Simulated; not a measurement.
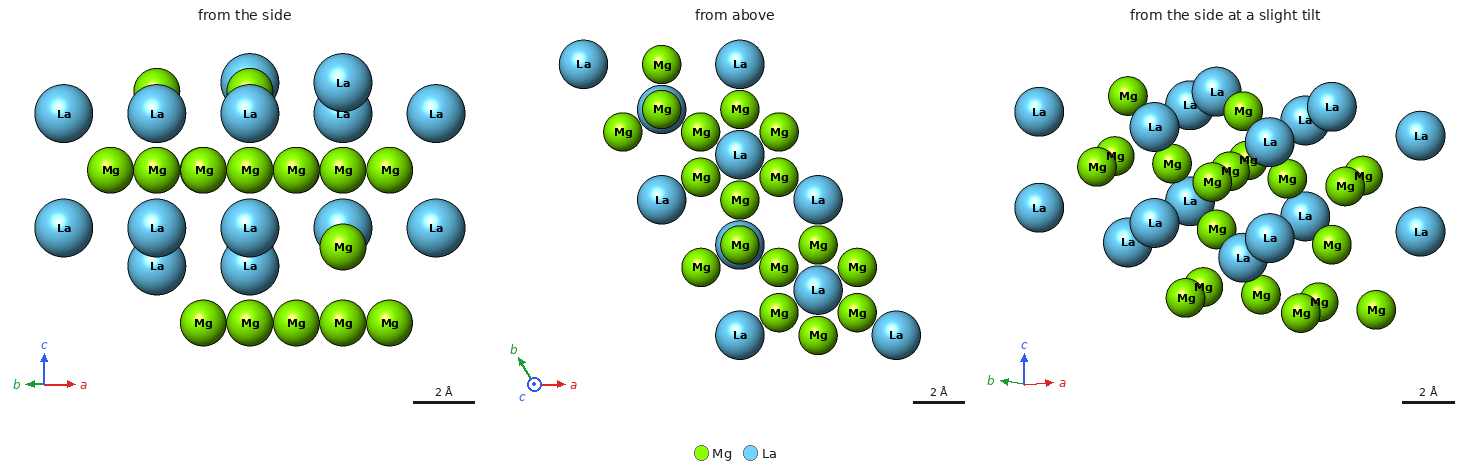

A spheres-only picture of a periodic slab, seen from the side, from above and from the side at a slight tilt. The surface normal points up in side views; the vacuum is left out. 1×2 cells are drawn in the plane, with atoms at the edges repeated.

The cell holds 4 La, 8 Mg. The slab was cut from bulk LaMg2 (Fd-3m).

Q: Give the termination of both faces.

A: The top face ends in La and Mg, the bottom face in Mg. The faces differ, so the slab can carry a dipole.

Q: What is its extent along the surface normal?

A: About 8 Å from the lowest to the highest atom.

Q: Go down through the slab and list the planes.

A: Seven planes: LaMg / La / Mg / La / Mg / La / Mg.

Q: Which crystal face is exposed?

A: (1 1 1).

All computed values are from the program, DFT PBEsol, scalar-relativistic, plane waves, PAW. Settings: a kinetic-energy cutoff of 420 eV, a 6×6×1 sampling of the Brillouin zone, Gaussian smearing of 0.1 eV, no spin polarisation.

Q: How large is the work function at the top and at the bottom?

A: 3.22 eV at the top and 3.85 eV at the bottom.

Its origin is a structure type filled with these elements by a generator (whether the compound takes this form wasn't checked); a slab was cut from it. The atoms were relaxed in a fixed cell with the program, DFT PBEsol, scalar-relativistic, plane waves, PAW, but for six held in place.

Timing: the PBEsol relaxation behind this (12 atoms in its input) needed 60 s (wall time) on 4 threads of Intel Xeon at 2.7 GHz, with a peak memory of 1.7 GiB. The command was `dft run input.yaml --threads 4 --pin off --max-ram 10240MiB --backend cpu --events-out ev --progress --plain --runs-dir out`. The host was shared, and the program was a development build.
